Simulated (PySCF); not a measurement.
**Run report: CN, single-point calculation**

- system: CN, multiplicity 2, SMILES [C]#N
- method: RPA/STO-3G, UHF (PySCF 2.14.0)

The geometry comes from this level: PBE0-D4/def2-TZVP.

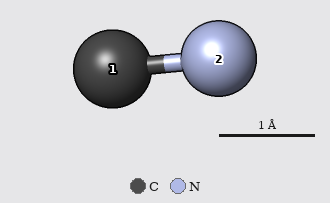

The structure as given in the input (ball-and-stick view, seen at a tilt; atoms are numbered from 1 in the order of the input).

**Summary**

```csv
quantity,value
outcome,converged
total energy,−91.113919 hartree
SCF energy,−91.019040 hartree
correlation energy,−0.094880 hartree
basis functions,10
⟨S²⟩,1.220
hardware,"1 thread of Arm Neoverse V1, 24 GiB of memory available, shared host"
wall time,0.99 s
peak memory,0.12 GiB
```

The record of the run, not the program, notes: spin contamination. ⟨S²⟩ is 1.22 against 0.75 for a pure state: the solution is spin-contaminated.

**The input (job.py)**
```python
from pyscf import gto
from pyscf.gw.urpa import URPA

system = gto.Mole()
system.atom = '''
C    0.495600  -0.160400   0.255200
N   -0.495600   0.160400  -0.255200
'''
system.verbose = 3
system.spin = 1
system.basis = 'sto-3g'
system.max_memory = 1860
system.build()

mf = system.UHF()
mf.conv_tol = 1e-10
mf.kernel()
if not mf.converged:
    mf = mf.newton().run(mf.mo_coeff, mf.mo_occ)

rpa = URPA(mf, frozen=2)
rpa.kernel()
e_exx = mf.e_tot
e_tot = e_exx + rpa.e_corr
print('E(%s) = %.9f' % ('RPA', e_tot))
```

Launch command:
```bash
OMP_NUM_THREADS=1 python job.py
```

**What the program printed**
```
WARN: HOMO -0.198939924953854 >= LUMO -0.198939924953854

SCF not converged.
SCF energy = -90.9812052547381 after 50 cycles  <S^2> = 0.83844575  2S+1 = 2.0865721
converged SCF energy = -91.0190396036826  <S^2> = 1.2198708  2S+1 = 2.4247645
E(URPA) = -91.1166193244047  E_corr = -0.0948797816375434  E_hf = -91.0217395427671
E(RPA) = -91.113919385
```
